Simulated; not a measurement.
Molecular dynamics, with input and output: GeH$_{2}$ClF (part 1 of 3)

System: GeH$_{2}$ClF.
Method: RKS B3LYP-D4/def2-SVP.

It belongs to a series of runs on one base structure; here: dynamics from the last frame of an earlier run. Figures and captions count atoms from 1; the log counts them from 0 in places.

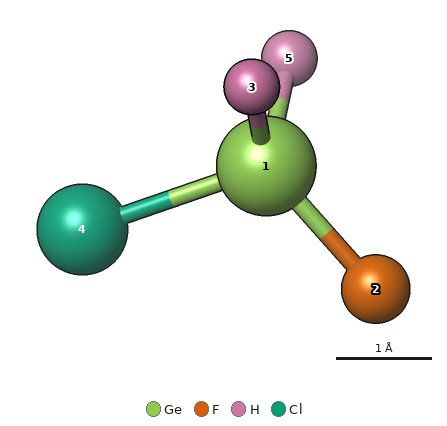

Fig. 1: The starting structure (ball-and-stick view, seen at a tilt; atoms are numbered from 1 in the order of the input). Sticks mark near contacts.

### The input
```yaml
crystal:
  periodic: [false, false, false]
  atoms:
    - { symbol: Ge, position_ang: [-0.329606, -0.148998, 0.140341] }
    - { symbol: F, position_ang: [0.375286, 0.336806, 1.651219] }
    - { symbol: H, position_ang: [0.295244, -1.111033, -0.751963] }
    - { symbol: Cl, position_ang: [-0.850284, 1.544351, -1.026842] }
    - { symbol: H, position_ang: [-1.757833, -0.833752, 0.315657] }
basis:
  gaussian: { orbitals: def2-SVP }
hamiltonian:
  xc: b3lyp
  dispersion: d4
md:
  timestep: 0.5
  n_steps: 100
  ensemble: nve
  temperature: 300.0
  initial_velocities: maxwell_boltzmann
  seed: 861336
```

Run on 1 thread of AMD EPYC (Zen 3), 32 GiB of memory available, shared host.

Run as:
```bash
dft run input.yaml --threads 1 --pin off --max-ram 2048MiB --backend cpu --events-out ev --progress --plain --runs-dir out
```

### The program's output
```
Engine: dft, x86_64-unknown-linux-gnu
Functional definition: B3LYP
  parameter a0 = 0.2
  parameter ax = 0.72
  parameter ac = 0.81
  exchange = (1 - a0 - ax)*slater_x + ax*b88_x + a0*exact_x
  correlation = (1 - ac)*vwn_rpa_c + ac*lyp_c
756 factors; integrals over basis functions are off by at most 2.5e-4 eV
mean field evaluation 1: about -71778.2188 eV, gradient 3.6e1 eV
mean field evaluation 2: about -71773.7442 eV, gradient 6.6e1 eV
mean field evaluation 4: about -71780.1802 eV, gradient 2.0e0 eV
mean field evaluation 8: about -71780.1934 eV, gradient 5.9e-2 eV
mean field -71780.19342782 eV, -2637.8734541099 hartree, gradient 1.4e-5 eV, S^2 0.000000; 0 other end points of the search recorded, 0 dependent functions left out
the calculation of the forces begins
reference -71780.19363237 eV, -2637.8734616268 hartree; 30, 30 occupied and 44, 44 virtual orbitals, 756 factors
md step     0: t =     0.00 fs  T =   300.0 K  F+E_penalty+E_count = -71780.33635422 eV  E_kin = 0.116334 eV  conserved = -71780.22002022 eV  (25 SCF iters)
these checks for a lower state are left out or cut short: starts, cluster_reference, orbital_swaps, neighbouring_geometries, increment
756 factors; integrals over basis functions are off by at most 2.6e-4 eV
mean field evaluation 16: about -71780.1974 eV, gradient 7.3e-1 eV
mean field -71780.20520072 eV, -2637.8738867559 hartree, gradient 7.3e-5 eV, S^2 0.000000; 0 other end points of the search recorded, 0 dependent functions left out
the calculation of the forces begins
reference -71780.20540554 eV, -2637.8738942829 hartree; 30, 30 occupied and 44, 44 virtual orbitals, 756 factors
md step     1: t =     0.50 fs  T =   329.9 K  F+E_penalty+E_count = -71780.34817406 eV  E_kin = 0.127946 eV  conserved = -71780.22022761 eV  (26 SCF iters)
[... from here on the SCF iterations and repeated set-up lines of each step are left out, up to the last step ...]
md step     2: t =     1.00 fs  T =   370.8 K  F+E_penalty+E_count = -71780.36420721 eV  E_kin = 0.143779 eV  conserved = -71780.22042785 eV  (26 SCF iters)
md step     3: t =     1.50 fs  T =   414.3 K  F+E_penalty+E_count = -71780.38120657 eV  E_kin = 0.160639 eV  conserved = -71780.22056772 eV  (26 SCF iters, 3 dispersion substeps)
md step     4: t =     2.00 fs  T =   454.3 K  F+E_penalty+E_count = -71780.39679918 eV  E_kin = 0.176173 eV  conserved = -71780.22062666 eV  (26 SCF iters, 3 dispersion substeps)
md step     5: t =     2.50 fs  T =   488.0 K  F+E_penalty+E_count = -71780.40983725 eV  E_kin = 0.189225 eV  conserved = -71780.22061205 eV  (26 SCF iters, 3 dispersion substeps)
md step     6: t =     3.00 fs  T =   515.2 K  F+E_penalty+E_count = -71780.42032403 eV  E_kin = 0.199776 eV  conserved = -71780.22054797 eV  (26 SCF iters, 3 dispersion substeps)
md step     7: t =     3.50 fs  T =   537.9 K  F+E_penalty+E_count = -71780.42906876 eV  E_kin = 0.208606 eV  conserved = -71780.22046316 eV  (26 SCF iters, 3 dispersion substeps)
md step     8: t =     4.00 fs  T =   559.3 K  F+E_penalty+E_count = -71780.43725149 eV  E_kin = 0.216868 eV  conserved = -71780.22038303 eV  (25 SCF iters, 3 dispersion substeps)
md step     9: t =     4.50 fs  T =   582.0 K  F+E_penalty+E_count = -71780.44603063 eV  E_kin = 0.225704 eV  conserved = -71780.22032635 eV  (25 SCF iters, 3 dispersion substeps)
md step    10: t =     5.00 fs  T =   608.5 K  F+E_penalty+E_count = -71780.45625773 eV  E_kin = 0.235959 eV  conserved = -71780.22029877 eV  (25 SCF iters, 3 dispersion substeps)
md step    11: t =     5.50 fs  T =   639.6 K  F+E_penalty+E_count = -71780.46834381 eV  E_kin = 0.248040 eV  conserved = -71780.22030354 eV  (25 SCF iters, 3 dispersion substeps)
md step    12: t =     6.00 fs  T =   675.4 K  F+E_penalty+E_count = -71780.48223608 eV  E_kin = 0.261903 eV  conserved = -71780.22033288 eV  (26 SCF iters, 3 dispersion substeps)
md step    13: t =     6.50 fs  T =   714.7 K  F+E_penalty+E_count = -71780.49752059 eV  E_kin = 0.277146 eV  conserved = -71780.22037445 eV  (26 SCF iters, 3 dispersion substeps)
md step    14: t =     7.00 fs  T =   756.1 K  F+E_penalty+E_count = -71780.51360225 eV  E_kin = 0.293188 eV  conserved = -71780.22041471 eV  (26 SCF iters, 3 dispersion substeps)
md step    15: t =     7.50 fs  T =   798.1 K  F+E_penalty+E_count = -71780.52991780 eV  E_kin = 0.309478 eV  conserved = -71780.22043937 eV  (26 SCF iters, 3 dispersion substeps)
md step    16: t =     8.00 fs  T =   839.9 K  F+E_penalty+E_count = -71780.54613324 eV  E_kin = 0.325691 eV  conserved = -71780.22044189 eV  (26 SCF iters, 3 dispersion substeps)
md step    17: t =     8.50 fs  T =   881.5 K  F+E_penalty+E_count = -71780.56223888 eV  E_kin = 0.341813 eV  conserved = -71780.22042628 eV  (26 SCF iters, 3 dispersion substeps)
md step    18: t =     9.00 fs  T =   923.4 K  F+E_penalty+E_count = -71780.57848044 eV  E_kin = 0.358072 eV  conserved = -71780.22040891 eV  (25 SCF iters, 3 dispersion substeps)
md step    19: t =     9.50 fs  T =   966.2 K  F+E_penalty+E_count = -71780.59510224 eV  E_kin = 0.374687 eV  conserved = -71780.22041546 eV  (26 SCF iters, 3 dispersion substeps)
md step    20: t =    10.00 fs  T =  1009.6 K  F+E_penalty+E_count = -71780.61195853 eV  E_kin = 0.391488 eV  conserved = -71780.22047075 eV  (26 SCF iters, 3 dispersion substeps)
md step    21: t =    10.50 fs  T =  1051.0 K  F+E_penalty+E_count = -71780.62814794 eV  E_kin = 0.407560 eV  conserved = -71780.22058836 eV  (26 SCF iters, 3 dispersion substeps)
md step    22: t =    11.00 fs  T =  1085.9 K  F+E_penalty+E_count = -71780.64185560 eV  E_kin = 0.421104 eV  conserved = -71780.22075151 eV  (25 SCF iters, 3 dispersion substeps)
md step    23: t =    11.50 fs  T =  1108.0 K  F+E_penalty+E_count = -71780.65059165 eV  E_kin = 0.429671 eV  conserved = -71780.22092018 eV  (25 SCF iters, 3 dispersion substeps)
md step    24: t =    12.00 fs  T =  1110.9 K  F+E_penalty+E_count = -71780.65181520 eV  E_kin = 0.430779 eV  conserved = -71780.22103630 eV  (25 SCF iters, 3 dispersion substeps)
md step    25: t =    12.50 fs  T =  1090.2 K  F+E_penalty+E_count = -71780.64379672 eV  E_kin = 0.422749 eV  conserved = -71780.22104772 eV  (25 SCF iters, 3 dispersion substeps)
md step    26: t =    13.00 fs  T =  1045.6 K  F+E_penalty+E_count = -71780.62639078 eV  E_kin = 0.405460 eV  conserved = -71780.22093091 eV  (25 SCF iters, 3 dispersion substeps)
md step    27: t =    13.50 fs  T =   981.7 K  F+E_penalty+E_count = -71780.60137797 eV  E_kin = 0.380672 eV  conserved = -71780.22070566 eV  (25 SCF iters, 3 dispersion substeps)
md step    28: t =    14.00 fs  T =   907.0 K  F+E_penalty+E_count = -71780.57215452 eV  E_kin = 0.351720 eV  conserved = -71780.22043430 eV  (25 SCF iters, 3 dispersion substeps)
md step    29: t =    14.50 fs  T =   831.9 K  F+E_penalty+E_count = -71780.54280233 eV  E_kin = 0.322604 eV  conserved = -71780.22019882 eV  (25 SCF iters, 3 dispersion substeps)
md step    30: t =    15.00 fs  T =   765.4 K  F+E_penalty+E_count = -71780.51687523 eV  E_kin = 0.296809 eV  conserved = -71780.22006612 eV  (25 SCF iters, 3 dispersion substeps)
md step    31: t =    15.50 fs  T =   712.6 K  F+E_penalty+E_count = -71780.49640150 eV  E_kin = 0.276341 eV  conserved = -71780.22006022 eV  (25 SCF iters, 3 dispersion substeps)
md step    32: t =    16.00 fs  T =   674.0 K  F+E_penalty+E_count = -71780.48150901 eV  E_kin = 0.261353 eV  conserved = -71780.22015650 eV  (25 SCF iters, 3 dispersion substeps)
md step    33: t =    16.50 fs  T =   645.9 K  F+E_penalty+E_count = -71780.47076763 eV  E_kin = 0.250469 eV  conserved = -71780.22029835 eV  (26 SCF iters, 3 dispersion substeps)
md step    34: t =    17.00 fs  T =   623.0 K  F+E_penalty+E_count = -71780.46200915 eV  E_kin = 0.241582 eV  conserved = -71780.22042679 eV  (26 SCF iters, 3 dispersion substeps)
md step    35: t =    17.50 fs  T =   600.1 K  F+E_penalty+E_count = -71780.45321459 eV  E_kin = 0.232711 eV  conserved = -71780.22050322 eV  (26 SCF iters, 3 dispersion substeps)
md step    36: t =    18.00 fs  T =   574.1 K  F+E_penalty+E_count = -71780.44312676 eV  E_kin = 0.222614 eV  conserved = -71780.22051256 eV  (26 SCF iters, 3 dispersion substeps)
md step    37: t =    18.50 fs  T =   544.1 K  F+E_penalty+E_count = -71780.43147132 eV  E_kin = 0.211004 eV  conserved = -71780.22046684 eV  (26 SCF iters, 3 dispersion substeps)
md step    38: t =    19.00 fs  T =   511.7 K  F+E_penalty+E_count = -71780.41881701 eV  E_kin = 0.198430 eV  conserved = -71780.22038734 eV  (26 SCF iters, 3 dispersion substeps)
md step    39: t =    19.50 fs  T =   479.5 K  F+E_penalty+E_count = -71780.40626006 eV  E_kin = 0.185960 eV  conserved = -71780.22030019 eV  (26 SCF iters, 3 dispersion substeps)
md step    40: t =    20.00 fs  T =   450.9 K  F+E_penalty+E_count = -71780.39506130 eV  E_kin = 0.174838 eV  conserved = -71780.22022298 eV  (26 SCF iters, 3 dispersion substeps)
md step    41: t =    20.50 fs  T =   428.6 K  F+E_penalty+E_count = -71780.38636478 eV  E_kin = 0.166197 eV  conserved = -71780.22016741 eV  (25 SCF iters, 3 dispersion substeps)
md step    42: t =    21.00 fs  T =   414.9 K  F+E_penalty+E_count = -71780.38102466 eV  E_kin = 0.160891 eV  conserved = -71780.22013408 eV  (25 SCF iters, 3 dispersion substeps)
md step    43: t =    21.50 fs  T =   411.2 K  F+E_penalty+E_count = -71780.37956461 eV  E_kin = 0.159445 eV  conserved = -71780.22011924 eV  (26 SCF iters, 3 dispersion substeps)
md step    44: t =    22.00 fs  T =   418.1 K  F+E_penalty+E_count = -71780.38222990 eV  E_kin = 0.162114 eV  conserved = -71780.22011557 eV  (26 SCF iters, 3 dispersion substeps)
md step    45: t =    22.50 fs  T =   435.8 K  F+E_penalty+E_count = -71780.38909929 eV  E_kin = 0.168985 eV  conserved = -71780.22011456 eV  (26 SCF iters, 3 dispersion substeps)
md step    46: t =    23.00 fs  T =   464.4 K  F+E_penalty+E_count = -71780.40020468 eV  E_kin = 0.180093 eV  conserved = -71780.22011153 eV  (26 SCF iters, 3 dispersion substeps)
md step    47: t =    23.50 fs  T =   504.1 K  F+E_penalty+E_count = -71780.41559594 eV  E_kin = 0.195487 eV  conserved = -71780.22010867 eV  (26 SCF iters, 3 dispersion substeps)
md step    48: t =    24.00 fs  T =   554.9 K  F+E_penalty+E_count = -71780.43530081 eV  E_kin = 0.215184 eV  conserved = -71780.22011694 eV  (26 SCF iters, 3 dispersion substeps)
md step    49: t =    24.50 fs  T =   616.3 K  F+E_penalty+E_count = -71780.45915622 eV  E_kin = 0.239002 eV  conserved = -71780.22015391 eV  (26 SCF iters, 3 dispersion substeps)
md step    50: t =    25.00 fs  T =   686.7 K  F+E_penalty+E_count = -71780.48654494 eV  E_kin = 0.266306 eV  conserved = -71780.22023881 eV  (26 SCF iters, 3 dispersion substeps)
md step    51: t =    25.50 fs  T =   762.7 K  F+E_penalty+E_count = -71780.51612757 eV  E_kin = 0.295748 eV  conserved = -71780.22037970 eV  (26 SCF iters, 3 dispersion substeps)
md step    52: t =    26.00 fs  T =   838.5 K  F+E_penalty+E_count = -71780.54572765 eV  E_kin = 0.325157 eV  conserved = -71780.22057056 eV  (26 SCF iters, 3 dispersion substeps)
md step    53: t =    26.50 fs  T =   907.0 K  F+E_penalty+E_count = -71780.57247921 eV  E_kin = 0.351700 eV  conserved = -71780.22077871 eV  (26 SCF iters, 3 dispersion substeps)
md step    54: t =    27.00 fs  T =   960.2 K  F+E_penalty+E_count = -71780.59332056 eV  E_kin = 0.372366 eV  conserved = -71780.22095497 eV  (25 SCF iters, 3 dispersion substeps)
md step    55: t =    27.50 fs  T =   992.0 K  F+E_penalty+E_count = -71780.60574007 eV  E_kin = 0.384695 eV  conserved = -71780.22104503 eV  (25 SCF iters, 3 dispersion substeps)
md step    56: t =    28.00 fs  T =   999.4 K  F+E_penalty+E_count = -71780.60857311 eV  E_kin = 0.387562 eV  conserved = -71780.22101123 eV  (25 SCF iters, 3 dispersion substeps)
md step    57: t =    28.50 fs  T =   984.3 K  F+E_penalty+E_count = -71780.60254491 eV  E_kin = 0.381695 eV  conserved = -71780.22085003 eV  (25 SCF iters, 3 dispersion substeps)
md step    58: t =    29.00 fs  T =   953.3 K  F+E_penalty+E_count = -71780.59028433 eV  E_kin = 0.369681 eV  conserved = -71780.22060329 eV  (25 SCF iters, 3 dispersion substeps)
md step    59: t =    29.50 fs  T =   916.3 K  F+E_penalty+E_count = -71780.57567155 eV  E_kin = 0.355324 eV  conserved = -71780.22034741 eV  (25 SCF iters, 3 dispersion substeps)
md step    60: t =    30.00 fs  T =   883.2 K  F+E_penalty+E_count = -71780.56267134 eV  E_kin = 0.342503 eV  conserved = -71780.22016800 eV  (25 SCF iters, 3 dispersion substeps)
md step    61: t =    30.50 fs  T =   861.2 K  F+E_penalty+E_count = -71780.55406032 eV  E_kin = 0.333939 eV  conserved = -71780.22012152 eV  (26 SCF iters, 3 dispersion substeps)
md step    62: t =    31.00 fs  T =   852.0 K  F+E_penalty+E_count = -71780.55058234 eV  E_kin = 0.330370 eV  conserved = -71780.22021236 eV  (25 SCF iters, 3 dispersion substeps)
md step    63: t =    31.50 fs  T =   852.3 K  F+E_penalty+E_count = -71780.55087956 eV  E_kin = 0.330486 eV  conserved = -71780.22039375 eV  (25 SCF iters, 3 dispersion substeps)
md step    64: t =    32.00 fs  T =   855.1 K  F+E_penalty+E_count = -71780.55218129 eV  E_kin = 0.331587 eV  conserved = -71780.22059443 eV  (25 SCF iters, 3 dispersion substeps)
md step    65: t =    32.50 fs  T =   852.6 K  F+E_penalty+E_count = -71780.55137653 eV  E_kin = 0.330629 eV  conserved = -71780.22074771 eV  (25 SCF iters, 3 dispersion substeps)
md step    66: t =    33.00 fs  T =   838.6 K  F+E_penalty+E_count = -71780.54600731 eV  E_kin = 0.325189 eV  conserved = -71780.22081783 eV  (26 SCF iters, 3 dispersion substeps)
md step    67: t =    33.50 fs  T =   809.8 K  F+E_penalty+E_count = -71780.53484231 eV  E_kin = 0.314041 eV  conserved = -71780.22080177 eV  (26 SCF iters, 3 dispersion substeps)
md step    68: t =    34.00 fs  T =   766.5 K  F+E_penalty+E_count = -71780.51796445 eV  E_kin = 0.297246 eV  conserved = -71780.22071827 eV  (26 SCF iters, 3 dispersion substeps)
md step    69: t =    34.50 fs  T =   711.5 K  F+E_penalty+E_count = -71780.49650052 eV  E_kin = 0.275902 eV  conserved = -71780.22059825 eV  (26 SCF iters, 3 dispersion substeps)
md step    70: t =    35.00 fs  T =   649.1 K  F+E_penalty+E_count = -71780.47217758 eV  E_kin = 0.251707 eV  conserved = -71780.22047028 eV  (26 SCF iters, 3 dispersion substeps)
md step    71: t =    35.50 fs  T =   584.2 K  F+E_penalty+E_count = -71780.44688793 eV  E_kin = 0.226532 eV  conserved = -71780.22035568 eV  (27 SCF iters, 3 dispersion substeps)
md step    72: t =    36.00 fs  T =   521.1 K  F+E_penalty+E_count = -71780.42235812 eV  E_kin = 0.202091 eV  conserved = -71780.22026711 eV  (27 SCF iters, 3 dispersion substeps)
md step    73: t =    36.50 fs  T =   463.5 K  F+E_penalty+E_count = -71780.39995733 eV  E_kin = 0.179751 eV  conserved = -71780.22020634 eV  (26 SCF iters, 3 dispersion substeps)
md step    74: t =    37.00 fs  T =   413.9 K  F+E_penalty+E_count = -71780.38065214 eV  E_kin = 0.160483 eV  conserved = -71780.22016906 eV  (26 SCF iters, 3 dispersion substeps)
md step    75: t =    37.50 fs  T =   373.7 K  F+E_penalty+E_count = -71780.36507178 eV  E_kin = 0.144926 eV  conserved = -71780.22014529 eV  (26 SCF iters, 3 dispersion substeps)
md step    76: t =    38.00 fs  T =   344.3 K  F+E_penalty+E_count = -71780.35365136 eV  E_kin = 0.133527 eV  conserved = -71780.22012422 eV  (26 SCF iters, 3 dispersion substeps)
md step    77: t =    38.50 fs  T =   326.7 K  F+E_penalty+E_count = -71780.34679559 eV  E_kin = 0.126699 eV  conserved = -71780.22009672 eV  (26 SCF iters, 3 dispersion substeps)
md step    78: t =    39.00 fs  T =   322.2 K  F+E_penalty+E_count = -71780.34500686 eV  E_kin = 0.124946 eV  conserved = -71780.22006080 eV  (26 SCF iters, 3 dispersion substeps)
md step    79: t =    39.50 fs  T =   332.4 K  F+E_penalty+E_count = -71780.34890611 eV  E_kin = 0.128882 eV  conserved = -71780.22002443 eV  (27 SCF iters, 3 dispersion substeps)
md step    80: t =    40.00 fs  T =   358.7 K  F+E_penalty+E_count = -71780.35909782 eV  E_kin = 0.139091 eV  conserved = -71780.22000731 eV  (26 SCF iters, 3 dispersion substeps)
md step    81: t =    40.50 fs  T =   401.9 K  F+E_penalty+E_count = -71780.37586855 eV  E_kin = 0.155833 eV  conserved = -71780.22003555 eV  (26 SCF iters, 3 dispersion substeps)
md step    82: t =    41.00 fs  T =   460.7 K  F+E_penalty+E_count = -71780.39879182 eV  E_kin = 0.178659 eV  conserved = -71780.22013263 eV  (26 SCF iters, 3 dispersion substeps)
md step    83: t =    41.50 fs  T =   531.4 K  F+E_penalty+E_count = -71780.42638881 eV  E_kin = 0.206080 eV  conserved = -71780.22030892 eV  (26 SCF iters, 3 dispersion substeps)
md step    84: t =    42.00 fs  T =   607.2 K  F+E_penalty+E_count = -71780.45602299 eV  E_kin = 0.235477 eV  conserved = -71780.22054640 eV  (26 SCF iters, 3 dispersion substeps)
md step    85: t =    42.50 fs  T =   679.2 K  F+E_penalty+E_count = -71780.48419354 eV  E_kin = 0.263394 eV  conserved = -71780.22079966 eV  (25 SCF iters, 3 dispersion substeps)
md step    86: t =    43.00 fs  T =   738.2 K  F+E_penalty+E_count = -71780.50724499 eV  E_kin = 0.286241 eV  conserved = -71780.22100367 eV  (25 SCF iters, 3 dispersion substeps)
md step    87: t =    43.50 fs  T =   776.9 K  F+E_penalty+E_count = -71780.52235801 eV  E_kin = 0.301266 eV  conserved = -71780.22109249 eV  (25 SCF iters, 3 dispersion substeps)
md step    88: t =    44.00 fs  T =   793.0 K  F+E_penalty+E_count = -71780.52852413 eV  E_kin = 0.307499 eV  conserved = -71780.22102496 eV  (25 SCF iters, 3 dispersion substeps)
md step    89: t =    44.50 fs  T =   789.9 K  F+E_penalty+E_count = -71780.52712083 eV  E_kin = 0.306312 eV  conserved = -71780.22080895 eV  (25 SCF iters, 3 dispersion substeps)
md step    90: t =    45.00 fs  T =   776.8 K  F+E_penalty+E_count = -71780.52174966 eV  E_kin = 0.301243 eV  conserved = -71780.22050678 eV  (25 SCF iters, 3 dispersion substeps)
md step    91: t =    45.50 fs  T =   766.0 K  F+E_penalty+E_count = -71780.51724386 eV  E_kin = 0.297023 eV  conserved = -71780.22022103 eV  (25 SCF iters, 3 dispersion substeps)
md step    92: t =    46.00 fs  T =   768.6 K  F+E_penalty+E_count = -71780.51809920 eV  E_kin = 0.298045 eV  conserved = -71780.22005459 eV  (25 SCF iters, 3 dispersion substeps)
md step    93: t =    46.50 fs  T =   791.3 K  F+E_penalty+E_count = -71780.52692813 eV  E_kin = 0.306864 eV  conserved = -71780.22006386 eV  (26 SCF iters, 3 dispersion substeps)
md step    94: t =    47.00 fs  T =   833.9 K  F+E_penalty+E_count = -71780.54361227 eV  E_kin = 0.323376 eV  conserved = -71780.22023610 eV  (26 SCF iters, 3 dispersion substeps)
md step    95: t =    47.50 fs  T =   889.7 K  F+E_penalty+E_count = -71780.56550024 eV  E_kin = 0.345004 eV  conserved = -71780.22049582 eV  (26 SCF iters, 3 dispersion substeps)
md step    96: t =    48.00 fs  T =   948.3 K  F+E_penalty+E_count = -71780.58849943 eV  E_kin = 0.367747 eV  conserved = -71780.22075217 eV  (26 SCF iters, 3 dispersion substeps)
md step    97: t =    48.50 fs  T =   999.4 K  F+E_penalty+E_count = -71780.60846970 eV  E_kin = 0.387536 eV  conserved = -71780.22093398 eV  (26 SCF iters, 3 dispersion substeps)
md step    98: t =    49.00 fs  T =  1035.0 K  F+E_penalty+E_count = -71780.62234424 eV  E_kin = 0.401335 eV  conserved = -71780.22100900 eV  (26 SCF iters, 3 dispersion substeps)
md step    99: t =    49.50 fs  T =  1051.3 K  F+E_penalty+E_count = -71780.62865709 eV  E_kin = 0.407672 eV  conserved = -71780.22098473 eV  (26 SCF iters, 3 dispersion substeps)
these checks for a lower state are left out or cut short: starts, cluster_reference, orbital_swaps, neighbouring_geometries, increment
756 factors; integrals over basis functions are off by at most 3.1e-4 eV
mean field evaluation 576: about -71780.4784 eV, gradient 1.9e-3 eV
mean field -71780.48542667 eV, -2637.8841848695 hartree, gradient 7.5e-5 eV, S^2 0.000000; 0 other end points of the search recorded, 0 dependent functions left out
the calculation of the forces begins
reference -71780.48563162 eV, -2637.8841924014 hartree; 30, 30 occupied and 44, 44 virtual orbitals, 756 factors
756 factors; integrals over basis functions are off by at most 3.1e-4 eV
mean field -71780.48542667 eV, -2637.8841848695 hartree, gradient 7.5e-5 eV, S^2 0.000000; 1 other end points of the search recorded, 0 dependent functions left out
the calculation of the forces begins
reference -71780.48563162 eV, -2637.8841924014 hartree; 30, 30 occupied and 44, 44 virtual orbitals, 756 factors
md step   100: t =    50.00 fs  T =  1048.5 K  F+E_penalty+E_count = -71780.62748052 eV  E_kin = 0.406589 eV  conserved = -71780.22089169 eV  (26 SCF iters, 3 dispersion substeps)
```

Time and hardware: the B3LYP-D4/def2-SVP dynamics run behind this (5 atoms in its input) took 3.8 min (wall time) on one thread of AMD EPYC 7R43 (Zen 3). The machine was shared, so the time is rough. The program was a development build.
